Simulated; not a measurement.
# ZrHg2: a trial structure relaxed, part 4 of 4

Where does ZrHg2 go from the start given, rutile type (P4_2/mnm, No. 136)?

DFT PBE, scalar-relativistic, plane waves, PAW. Earlier steps stand in the parts before.

## (5) Relaxing cell and atoms

File input.yaml:

```yaml
crystal:
  lattice:
    - [7.7735530142, 0.0, 0.0]
    - [0.0, 7.7735530142, 0.0]
    - [0.0, 0.0, 3.011937656]
  atoms:
    - { symbol: Zr, position: [0.0, 0.0, 0.0] }
    - { symbol: Zr, position: [0.5, 0.5, 0.5] }
    - { symbol: Hg, position: [0.2648454943, 0.2648454943, 0.0] }
    - { symbol: Hg, position: [0.2351545057, 0.7648454943, 0.5] }
    - { symbol: Hg, position: [0.7351545057, 0.7351545057, 0.0] }
    - { symbol: Hg, position: [0.7648454943, 0.2351545057, 0.5] }
basis:
  ecutwfc: 420
kpoints:
  mp_grid: { grid: [6, 6, 12] }
hamiltonian:
  xc: pbe
scf:
  occupations: { method: gaussian, width: 0.1 }
output:
  forces: true
  stress: true
  eigenvalues: true
  write_density: true
  write_potential: true
  elf: true
  volumetric_format: npy
relax:
  adjacent_minimum: "off"
  f_tol: 0.01
  max_steps: 80
  cell: { stress_tol: 0.05 }
```

The run is started by

```sh
dft run input.yaml --threads 1 --pin off --max-ram 2560MiB --backend cpu --events-out ev --progress --plain --runs-dir out
```

Output:

```text
Warning: RAYON_NUM_THREADS=1 ignored (pool sized by the plan → 1); use --threads N
[... 9 set-up lines as earlier in the session ...]
Crystal: 6 atoms, lattice volume = 182.006 Å³
Basis set: ecut = 420 eV, 3495 PW (Γ), exchange–correlation on 108×108×48 points (8 copies of the dense FFT grid, shifted against one another)
Bands: 63, of which v1, the nominal top of the filled ones, is band 52 counted from 1 (51 counted from 0)
[... 2 set-up lines as earlier in the session ...]
k-points: 70 of 432
[... 8 set-up lines as earlier in the session ...]
SCF iter   1: F=—  HF=-63619.630852 eV  |F-HF|=—  |Δ(HF+E_count)|=         —  Δρ=5.27e-3  dr2=9.11e-2  ethr=1.77e-3  ⟨swp⟩=5.7  Hψ=14198  notcnv=0  defer=21
preconditioner: auto → LDOS  [metal: Δε(μ)=0.009 eV  Ē_g=8.019 eV  σ=0.100 eV  W_gap=0.05  n_scr=46 (ndim 8)  ℏωp=20.6 eV  f_vac=0.138  D(μ)=7.89/eV (n_scr^D=78)  β→1.0]
SCF iter   2: F=—  HF=-63619.620881 eV  |F-HF|=—  |Δ(HF+E_count)|=   9.97e-3  Δρ=2.09e-3  dr2=9.99e-3  ethr=8.76e-5  ⟨swp⟩=2.0  Hψ=5734  notcnv=0  defer=104
SCF iter   3: F=—  HF=-63619.620655 eV  |F-HF|=—  |Δ(HF+E_count)|=   2.26e-4  Δρ=1.15e-3  dr2=5.00e-3  ethr=9.60e-6  ⟨swp⟩=2.0  Hψ=6772  notcnv=0  defer=104
SCF iter   4: F=—  HF=-63619.619787 eV  |F-HF|=—  |Δ(HF+E_count)|=   8.68e-4  Δρ=3.64e-4  dr2=3.42e-4  ethr=4.81e-6  ⟨swp⟩=3.0  Hψ=6898  notcnv=0  defer=104
SCF iter   5: F=—  HF=-63619.619757 eV  |F-HF|=—  |Δ(HF+E_count)|=   3.07e-5  Δρ=1.88e-4  dr2=5.47e-5  ethr=3.29e-7  ⟨swp⟩=2.0  Hψ=7574  notcnv=0  defer=104
SCF iter   6: F=—  HF=-63619.620052 eV  |F-HF|=—  |Δ(HF+E_count)|=   2.96e-4  Δρ=4.54e-5  dr2=3.89e-6  ethr=5.26e-8  ⟨swp⟩=2.3  Hψ=6597  notcnv=0  defer=104
SCF iter   7: F=—  HF=-63619.620054 eV  |F-HF|=—  |Δ(HF+E_count)|=   1.96e-6  Δρ=2.28e-5  dr2=9.21e-7  ethr=3.74e-9  ⟨swp⟩=2.0  Hψ=6215  notcnv=0  defer=104
SCF iter   8: F=-63619.620054 eV  HF=-63619.620054 eV  |F-HF|=1.40e-8  |Δ(HF+E_count)|=   5.05e-8  Δρ=4.64e-6  dr2=3.68e-8  ethr=9.62e-11  ⟨swp⟩=11.7  Hψ=31204  notcnv=0
SCF 1 converged in 8 iterations: F = -63619.620054 eV  dr2 = 3.68e-8
relax step   1: F+E_penalty+E_count = -63619.62005425 eV  Δ(F+E_penalty+E_count) = +0.000e0 eV  max|allowed force component| = 1.692e-2 eV/Å  Δτ_max = 0.0000 Å  P = +0.025 GPa  Ω = 182.006 Å³  (8 SCF iters, dr2 threshold 1.00e-7 eV, accepted)
Crystal: 6 atoms, lattice volume = 182.431 Å³
Basis set: ecut = 420 eV, 3505 PW (Γ), exchange–correlation on 108×108×48 points (8 copies of the dense FFT grid, shifted against one another)
[... 2 set-up lines as earlier in the session ...]
iter 1 solved again at ethr=3.52e-6 eV; its pass at ethr=3.10e-3 eV (dr2=3.66e-3 eV) is discarded
SCF iter   1: F=—  HF=-63619.637364 eV  |F-HF|=—  |Δ(HF+E_count)|=         —  Δρ=1.27e-3  dr2=4.11e-3  ethr=3.52e-6  ⟨swp⟩=2.0  Hψ=20054  notcnv=0
preconditioner: auto → LDOS  [metal: Δε(μ)=0.003 eV  Ē_g=7.971 eV  σ=0.100 eV  W_gap=0.02  n_scr=46 (ndim 8)  ℏωp=20.6 eV  f_vac=0.140  D(μ)=7.62/eV (n_scr^D=62)  β→1.0]
SCF iter   2: F=—  HF=-63619.636780 eV  |F-HF|=—  |Δ(HF+E_count)|=   5.84e-4  Δρ=8.23e-4  dr2=1.47e-3  ethr=3.52e-6  ⟨swp⟩=2.3  Hψ=6944  notcnv=0
SCF iter   3: F=—  HF=-63619.636443 eV  |F-HF|=—  |Δ(HF+E_count)|=   3.37e-4  Δρ=1.80e-4  dr2=7.27e-5  ethr=1.41e-6  ⟨swp⟩=2.2  Hψ=7606  notcnv=0
SCF iter   4: F=—  HF=-63619.636745 eV  |F-HF|=—  |Δ(HF+E_count)|=   3.02e-4  Δρ=6.10e-5  dr2=9.26e-6  ethr=6.99e-8  ⟨swp⟩=2.0  Hψ=6793  notcnv=0
SCF iter   5: F=-63619.636746 eV  HF=-63619.636746 eV  |F-HF|=7.14e-9  |Δ(HF+E_count)|=   1.58e-6  Δρ=1.87e-5  dr2=5.44e-7  ethr=5.77e-10  ⟨swp⟩=7.8  Hψ=30618  notcnv=0
SCF 2 converged in 5 iterations: F = -63619.636746 eV  dr2 = 5.44e-7
relax step   2: F+E_penalty+E_count = -63619.63674644 eV  Δ(F+E_penalty+E_count) = -1.669e-2 eV  max|allowed force component| = 1.253e-3 eV/Å  Δτ_max = 0.0098 Å  P = -0.097 GPa  Ω = 182.431 Å³  energy of the carried Pulay correction = -8.802e-5 eV  (5 SCF iters, dr2 threshold 6.00e-7 eV, accepted)
Crystal: 6 atoms, lattice volume = 180.502 Å³
iter 1 solved again at ethr=6.51e-5 eV; its pass at ethr=3.10e-3 eV (dr2=6.77e-2 eV) is discarded
SCF iter   1: F=—  HF=-63619.651677 eV  |F-HF|=—  |Δ(HF+E_count)|=         —  Δρ=3.61e-3  dr2=6.83e-2  ethr=6.51e-5  ⟨swp⟩=1.1  Hψ=18612  notcnv=0
preconditioner: auto → LDOS  [metal: Δε(μ)=0.005 eV  Ē_g=8.012 eV  σ=0.100 eV  W_gap=0.03  n_scr=46 (ndim 8)  ℏωp=20.7 eV  f_vac=0.143  D(μ)=6.89/eV (n_scr^D=54)  β→1.0]
SCF iter   2: F=—  HF=-63619.639504 eV  |F-HF|=—  |Δ(HF+E_count)|=   1.22e-2  Δρ=2.15e-3  dr2=7.67e-3  ethr=6.51e-5  ⟨swp⟩=2.0  Hψ=6134  notcnv=0
SCF iter   3: F=—  HF=-63619.638659 eV  |F-HF|=—  |Δ(HF+E_count)|=   8.44e-4  Δρ=8.21e-4  dr2=2.57e-3  ethr=7.38e-6  ⟨swp⟩=2.0  Hψ=7225  notcnv=0
SCF iter   4: F=—  HF=-63619.638251 eV  |F-HF|=—  |Δ(HF+E_count)|=   4.08e-4  Δρ=3.28e-4  dr2=4.91e-4  ethr=2.48e-6  ⟨swp⟩=2.0  Hψ=6124  notcnv=0
SCF iter   5: F=—  HF=-63619.638462 eV  |F-HF|=—  |Δ(HF+E_count)|=   2.11e-4  Δρ=8.32e-5  dr2=3.01e-5  ethr=4.72e-7  ⟨swp⟩=2.0  Hψ=4711  notcnv=0
SCF iter   6: F=—  HF=-63619.638460 eV  |F-HF|=—  |Δ(HF+E_count)|=   2.50e-6  Δρ=2.98e-5  dr2=1.49e-6  ethr=2.90e-8  ⟨swp⟩=2.2  Hψ=6175  notcnv=0
SCF iter   7: F=-63619.638460 eV  HF=-63619.638460 eV  |F-HF|=6.85e-8  |Δ(HF+E_count)|=   9.42e-8  Δρ=1.04e-5  dr2=1.14e-7  ethr=5.77e-10  ⟨swp⟩=11.3  Hψ=30385  notcnv=0
SCF 3 converged in 7 iterations: F = -63619.638460 eV  dr2 = 1.14e-7
relax step   3: F+E_penalty+E_count = -63619.63846000 eV  Δ(F+E_penalty+E_count) = -1.714e-3 eV  max|allowed force component| = 2.549e-2 eV/Å  Δτ_max = 0.0069 Å  P = +0.458 GPa  Ω = 180.502 Å³  energy of the carried Pulay correction = +3.131e-4 eV  (7 SCF iters, dr2 threshold 6.00e-7 eV, accepted)
[... 13 lines left out ...]
relax step   4: F+E_penalty+E_count = -63619.64390169 eV  Δ(F+E_penalty+E_count) = -5.442e-3 eV  max|allowed force component| = 1.503e-2 eV/Å  Δτ_max = 0.0032 Å  P = -0.146 GPa  Ω = 182.699 Å³  energy of the carried Pulay correction = -1.435e-4 eV  (7 SCF iters, dr2 threshold 6.00e-7 eV, accepted)
[... 10 lines left out ...]
relax step   5: F+E_penalty+E_count = -63619.64439918 eV  Δ(F+E_penalty+E_count) = -4.975e-4 eV  max|allowed force component| = 6.010e-4 eV/Å  Δτ_max = 0.0029 Å  P = -0.006 GPa  Ω = 182.158 Å³  energy of the carried Pulay correction = -3.161e-5 eV  (6 SCF iters, dr2 threshold 8.52e-8 eV, accepted)
Basis set: ecut = 420 eV, 3505 PW (Γ), exchange–correlation on 108×108×40 points (8 copies of the dense FFT grid, shifted against one another)
[... 1 set-up line as earlier in the session ...]
iter 1 solved again at ethr=9.90e-8 eV; its pass at ethr=3.10e-3 eV (dr2=1.03e-4 eV) is discarded
SCF iter   1: F=—  HF=-63619.641412 eV  |F-HF|=—  |Δ(HF+E_count)|=         —  Δρ=2.23e-4  dr2=3.16e-6  ethr=9.90e-8  ⟨swp⟩=3.3  Hψ=25896  notcnv=0
preconditioner: auto → LDOS  [metal: Δε(μ)=0.016 eV  Ē_g=8.014 eV  σ=0.100 eV  W_gap=0.09  n_scr=46 (ndim 8)  ℏωp=20.6 eV  f_vac=0.142  D(μ)=6.91/eV (n_scr^D=54)  β→1.0]
SCF iter   2: F=—  HF=-63619.644466 eV  |F-HF|=—  |Δ(HF+E_count)|=   3.05e-3  Δρ=1.00e-5  dr2=4.53e-7  ethr=3.04e-9  ⟨swp⟩=3.0  Hψ=6661  notcnv=0
SCF iter   3: F=—  HF=-63619.644466 eV  |F-HF|=—  |Δ(HF+E_count)|=   8.82e-8  Δρ=6.08e-6  dr2=9.78e-8  ethr=4.36e-10  ⟨swp⟩=2.0  Hψ=6399  notcnv=0
SCF iter   4: F=—  HF=-63619.644466 eV  |F-HF|=—  |Δ(HF+E_count)|=   1.43e-7  Δρ=4.28e-6  dr2=4.10e-8  ethr=9.41e-11  ⟨swp⟩=2.0  Hψ=7790  notcnv=0
SCF iter   5: F=—  HF=-63619.644466 eV  |F-HF|=—  |Δ(HF+E_count)|=   1.96e-8  Δρ=1.49e-6  dr2=6.00e-9  ethr=3.95e-11  ⟨swp⟩=2.0  Hψ=6128  notcnv=0
SCF iter   6: F=—  HF=-63619.644466 eV  |F-HF|=—  |Δ(HF+E_count)|=   8.55e-9  Δρ=2.87e-7  dr2=2.46e-10  ethr=5.77e-12  ⟨swp⟩=2.0  Hψ=6347  notcnv=0
SCF iter   7: F=-63619.644466 eV  HF=-63619.644466 eV  |F-HF|=7.28e-12  |Δ(HF+E_count)|=  2.11e-10  Δρ=6.12e-8  dr2=1.33e-11  ethr=1.00e-12  ⟨swp⟩=6.2  Hψ=19787  notcnv=0
SCF 6 converged in 7 iterations: F = -63619.644466 eV  dr2 = 1.33e-11
relax step   6: F+E_penalty+E_count = -63619.64446623 eV  Δ(F+E_penalty+E_count) = -6.706e-5 eV  max|allowed force component| = 6.132e-4 eV/Å  Δτ_max = 0.0000 Å  P = -0.007 GPa  Ω = 182.158 Å³  stress off target by 6.87e-3 GPa  SCF on the basis re-selected at this cell (its energy is not comparable with the rows above)  (7 SCF iters)
basis re-selected at this cell: Δ(F+E_penalty+E_count) = -6.706e-5 eV, ΔP = -0.001 GPa vs the last step (what re-selecting the basis moved, of the pressure what is left beyond the Pulay correction that the steps carried, after the strain that the cell walked since its last selection, with what the two solves' SCF thresholds leave and, on support functions, any second-order correction that the steps lacked; it is no measure of the basis error at this ecutwfc). The dense FFT grid was sized anew with the basis: this SCF ran on 54×54×20 points, the steps before it on 54×54×24, so part of this shift can come from that change (see relax.cell in the input reference). This SCF's stress stands 6.87e-3 GPa from its target on what of the cell is left free (relax.cell.stress_tol is 5.00e-2 GPa) and its largest allowed force component is 6.13e-4 eV/Å (relax.f_tol is 1.00e-2 eV/Å): within both
SCF converged after 7 iterations
Free energy (F): -63619.644466 eV
Harris-Foulkes:  -63619.644466 eV  (|F-HF|=7.28e-12)
Internal energy: -63619.609906 eV  (E = F + TS)
E sigma→0 (E₀):  -63619.627186 eV
Entropy (-TS):   -0.034560 eV (-5.760 meV/atom)
Fermi energy:    10.320430 eV
--- Per-component energies (eV) ---
  E_band       = -2206.100014
  E_kinetic    = 3079.755828
  E_local      = -14894.775376  (includes V_loc(G=0)·N_el)
  E_nonlocal   = 445.763255
  E_hartree    = 6259.845636
  E_xc         = -1204.739827
  E_vxc        = -1430.527680  (∫ρ·V_xc dr)
  E_paw        = -45684.186137  (= ΣΔE_a)
  E_vpaw       = -1926.011303  (= ΣTr[D̂ρ^β])
  E_aug_tail   = 0.003761  (compensation charges beyond the density's cutoff)
  E_ewald      = -11621.277045
  E_smearing   = -0.034560  (= −TS)
  E_closure    = -0.000000  (closes the sum)
  Σ components = -63619.644466   (vs F -63619.644466, Δ=0.00e0)
--- Forces (eV/Å), atoms counted from 1 ---
  atom   1  Zr    -0.00000000     0.00000000     0.00000000
  atom   2  Zr    -0.00000000     0.00000000     0.00000000
  atom   3  Hg    -0.00061319    -0.00061319    -0.00000000
  atom   4  Hg     0.00061319    -0.00061319     0.00000000
  atom   5  Hg     0.00061319     0.00061319     0.00000000
  atom   6  Hg    -0.00061319     0.00061319    -0.00000000
  max |Σ_I F_I| component: 3.90e-18 eV/Å
--- Stress (GPa, compression-positive) ---
       -0.006870      -0.000000      -0.000000
       -0.000000      -0.006870       0.000000
       -0.000000       0.000000      -0.006713
  P = ⅓ Tr σ = -0.0068 GPa (-0.068 kbar)
--- Band table (eV; the first three rows and the last of 70) ---
  k-point 0: bands = ["-104.6656", "-104.6656", "-104.6656", "-104.6656", "-53.1466", "-53.1462", "-53.1462", "-53.1459", "-53.0768", "-53.0768", "-53.0768", "-53.0767", "-53.0234", "-53.0232", "-53.0232", "-53.0229", "-38.7895", "-38.7885", "-16.9232", "-16.9232", "-16.8751", "-16.8751", "-16.1564", "-16.1555", "2.1354", "2.1669", "2.2129", "2.2129", "2.7914", "3.1230", "3.1504", "3.3175", "3.3175", "3.4512", "3.4512", "3.6983", "3.8723", "3.8723", "3.8981", "3.9040", "3.9524", "4.1156", "4.1486", "4.1486", "4.1745", "5.3793", "5.3793", "5.7404", "7.1444", "8.6113", "8.8063", "9.7071", "9.9078", "10.1239", "10.1239", "11.5408", "13.1397", "13.7535", "13.7535", "14.1193", "14.1193", "14.2043", "14.4462"]
  k-point 1: bands = ["-104.6655", "-104.6655", "-104.6655", "-104.6655", "-53.1462", "-53.1459", "-53.1459", "-53.1456", "-53.0811", "-53.0810", "-53.0810", "-53.0810", "-53.0231", "-53.0228", "-53.0228", "-53.0226", "-38.7812", "-38.7803", "-16.9143", "-16.9143", "-16.8668", "-16.8668", "-16.2325", "-16.2316", "2.3060", "2.3138", "2.3628", "2.3628", "2.8386", "3.1463", "3.1716", "3.3255", "3.3255", "3.4595", "3.4595", "3.7021", "3.7935", "3.7935", "3.8033", "3.8326", "3.9597", "4.0417", "4.0677", "4.0677", "4.0810", "5.4329", "5.4329", "5.8268", "7.3931", "8.7777", "9.0635", "9.9206", "10.0606", "10.1612", "10.1612", "11.5821", "13.2021", "13.4573", "13.4573", "13.7279", "13.7279", "14.2114", "14.9002"]
  k-point 2: bands = ["-104.6651", "-104.6651", "-104.6651", "-104.6651", "-53.1453", "-53.1449", "-53.1449", "-53.1447", "-53.0928", "-53.0927", "-53.0927", "-53.0927", "-53.0221", "-53.0219", "-53.0219", "-53.0217", "-38.7587", "-38.7579", "-16.8897", "-16.8897", "-16.8440", "-16.8440", "-16.4364", "-16.4355", "2.7121", "2.7673", "2.7699", "2.7699", "2.9695", "3.2119", "3.2293", "3.3457", "3.3457", "3.4854", "3.4854", "3.5586", "3.5677", "3.5917", "3.5917", "3.7106", "3.8472", "3.8476", "3.8590", "3.8590", "4.1512", "5.6149", "5.6149", "6.0810", "8.0723", "9.2337", "9.7471", "10.1695", "10.1695", "10.5210", "10.5215", "11.6966", "12.8946", "12.8946", "13.2461", "13.2461", "13.3818", "14.2263", "15.5245"]
  k-point 69: bands = ["-104.6637", "-104.6637", "-104.6637", "-104.6637", "-53.1411", "-53.1411", "-53.1411", "-53.1411", "-53.1404", "-53.1404", "-53.1404", "-53.1404", "-53.0182", "-53.0182", "-53.0182", "-53.0182", "-38.6645", "-38.6645", "-17.2165", "-17.2165", "-16.7877", "-16.7877", "-16.7493", "-16.7493", "2.6901", "2.6901", "2.7991", "2.7991", "3.0824", "3.0824", "3.0945", "3.0945", "3.3466", "3.3466", "3.3744", "3.3744", "3.6541", "3.6541", "3.6647", "3.6647", "4.2411", "4.2411", "4.2465", "4.2465", "8.2885", "8.2885", "9.0533", "9.0533", "9.1576", "9.1576", "9.5290", "9.5290", "11.3710", "11.3710", "11.8335", "11.8335", "11.9189", "11.9189", "12.0038", "12.0038", "15.2032", "15.2032", "16.0303"]
--- Relaxed structure (5 steps of the walk, 5 accepted, 1 SCFs on fresh bases) ---
  F+E_penalty+E_count = -63619.64446623 eV   max|allowed force component| = 6.132e-4 eV/Å   (the final SCF, on the basis selected at the relaxed cell)
  cell:  # Å, volume = 182.1583 Å³
    - [7.88029268984773, -1.419962307799244e-33, -7.793281520246746e-33]
    - [-1.9483203758175675e-33, 7.88029268984773, -1.1888056530412277e-33]
    - [-2.456608802069512e-33, -4.606141497356259e-34, 2.933351880366427]
  atoms:
    - { symbol: Zr, position: [3.719284846984764e-20, -5.578927270477132e-20, 8.910838958182789e-35] }
    - { symbol: Zr, position: [0.5, 0.5, 0.5] }
    - { symbol: Hg, position: [0.263305073452952, 0.263305073452952, -5.239101935923621e-35] }
    - { symbol: Hg, position: [0.23669492654704796, 0.7633050734529521, 0.5] }
    - { symbol: Hg, position: [0.7366949265470478, 0.7366949265470478, 4.7514007169098625e-34] }
    - { symbol: Hg, position: [0.7633050734529521, 0.23669492654704796, 0.5] }
```

Run time: 5.9 min. Hardware: 1 thread of Arm Neoverse V1, shared host; peak memory 0.8 GiB.

The steps of the relaxation:

```csv
step,energy from step 1 (eV/cell),largest force component (eV/Å),pressure (GPa),volume (Å³)
1,0.0000,0.0169,0.02,182.01
2,-0.0167,0.0013,-0.10,182.43
3,-0.0184,0.0255,0.46,180.50
4,-0.0238,0.0150,-0.15,182.70
5,-0.0243,0.0006,-0.01,182.16
6,-0.0244,0.0006,-0.01,182.16
```

Step 1 is the start. Step 6 repeats the geometry before it on a plane-wave basis chosen anew for that cell, so its energy need not be comparable with the rows above.

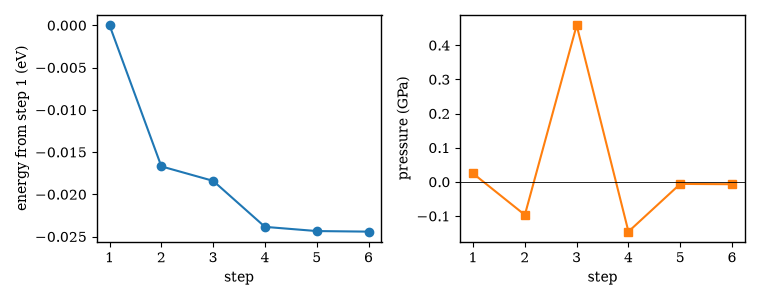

Energy and pressure along the relaxation.

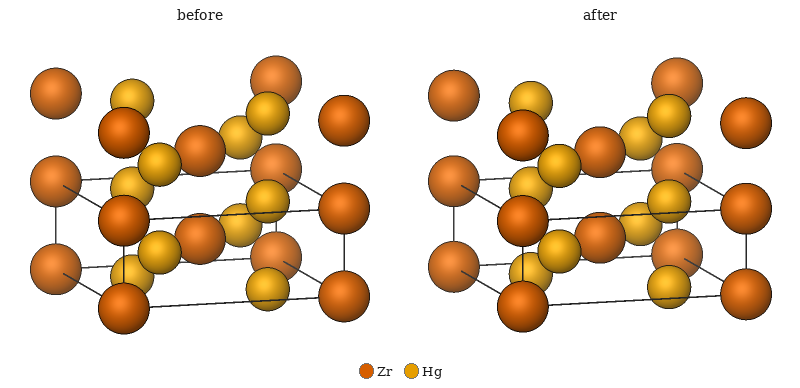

Before and after, at one scale.

|  | before | after | change |
| --- | --- | --- | --- |
| a (Å) | 7.774 | 7.880 | +1.4 % |
| b (Å) | 7.774 | 7.880 | +1.4 % |
| c (Å) | 3.012 | 2.933 | -2.6 % |
| volume (Å³/atom) | 30.33 | 30.36 | +0.1 % |
| shortest distance (Å) | 2.912 | 2.933 | +0.7 % |
| space group (0.01 Å) | P4_2/mnm | P4_2/mnm | same |

The run keeps the 16 symmetry operations of the start, so it could not have lowered the symmetry.

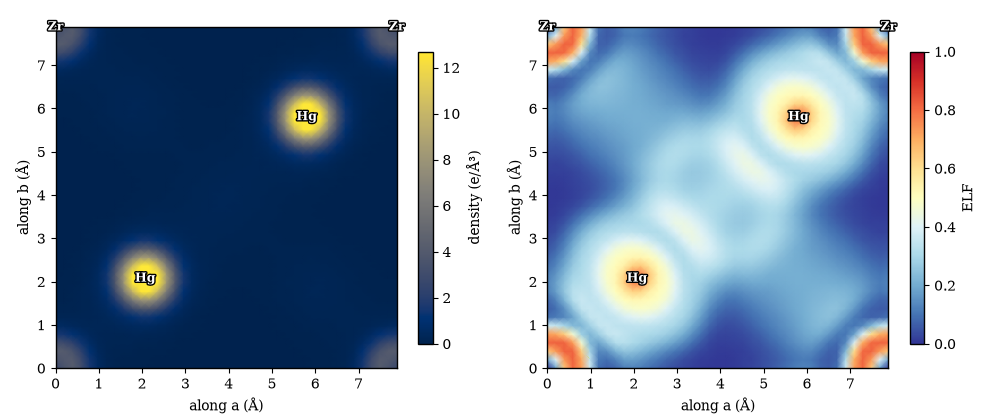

Density (left) and ELF (right) in a lattice plane of the grid's cell (edges 7.88 and 7.88 Å, at 0.000 of the third edge), which holds Zr and Hg. Only atoms in the plane are labelled; the density scale stops at 12.70 e/Å³. Both are smooth fields of the valence electrons: close to the nuclei they are not physical.

## (6) Variant: dispersion d4

File input.yaml:

```yaml
crystal:
  lattice:
    - [7.8802926898, 0.0, 0.0]
    - [0.0, 7.8802926898, 0.0]
    - [0.0, 0.0, 2.9333518804]
  atoms:
    - { symbol: Zr, position: [0.0, 0.0, 0.0] }
    - { symbol: Zr, position: [0.5, 0.5, 0.5] }
    - { symbol: Hg, position: [0.2633050735, 0.2633050735, 0.0] }
    - { symbol: Hg, position: [0.2366949265, 0.7633050735, 0.5] }
    - { symbol: Hg, position: [0.7366949265, 0.7366949265, 0.0] }
    - { symbol: Hg, position: [0.7633050735, 0.2366949265, 0.5] }
basis:
  ecutwfc: 420
kpoints:
  mp_grid: { grid: [6, 6, 12] }
hamiltonian:
  xc: pbe
  dispersion: d4
scf:
  occupations: { method: gaussian, width: 0.1 }
output:
  forces: true
  eigenvalues: true
  stress: true
```

The run is started by

```sh
dft run input.yaml --threads 1 --pin off --max-ram 2560MiB --backend cpu --events-out ev --progress --plain --runs-dir out
```

Output, cut to the lines that bear on the results:

```text
Warning: RAYON_NUM_THREADS=1 ignored (pool sized by the plan → 1); use --threads N
[...]
[... 4 set-up lines as earlier in the session ...]
[...]
Crystal: 6 atoms, lattice volume = 182.158 Å³
[...]
  atom   3  Hg    -0.00023103    -0.00023103     0.00000000
  atom   4  Hg     0.00023103    -0.00023103     0.00000000
  atom   5  Hg     0.00023103     0.00023103     0.00000000
  atom   6  Hg    -0.00023103     0.00023103     0.00000000
[...]
--- Stress (GPa, compression-positive) ---
       -1.556061       0.000000       0.000000
        0.000000      -1.556061       0.000000
        0.000000       0.000000      -1.407999
  P = ⅓ Tr σ = -1.5067 GPa (-15.067 kbar)
--- Band table (eV; the first three rows and the last of 70) ---
[...]
```

Wall time 52 s (1 thread of Arm Neoverse V1, shared host); peak memory 0.76 GiB.

```csv
run,ending,energy change,pressure (GPa),gap (eV),force (eV/Å),cycles,time
step 5,converged,0,0.0,0.00,0.00,-,5.9 min
variant,converged,-278.9 meV/atom (offset of the dispersion model),-1.5,0.00,0.00,8,52 s
```

Changing the dispersion term moves the energy by -278.9 meV/atom, and the pressure goes from 0.0 to -1.5 GPa. The dispersion term adds attraction between atoms and pulls the pressure down.

## (7) Results

What follows sums up all 4 parts. Changes of volume or cell count from the first structure of part 1.

Formation energies count from the elements, computed with the same settings in runs not shown here.

| quantity | value |
| --- | --- |
| cell | a = 7.880 Å, b = 7.880 Å, c = 2.933 Å, α = 90.00°, β = 90.00°, γ = 90.00° |
| space group | P4_2/mnm (No. 136) |
| volume | 30.36 Å³/atom |
| gap on the mesh | none (metal) |
| formation energy from the elements | +0.302 eV/atom |

In words: The space group stayed P4_2/mnm, and from the first guess the volume went from 23.52 to 30.36 Å³/atom. The formation energy of +0.30 eV/atom is positive, so the elements lie lower than this structure; another structure of the compound can lie lower. The runs treat Hg without spin-orbit coupling.
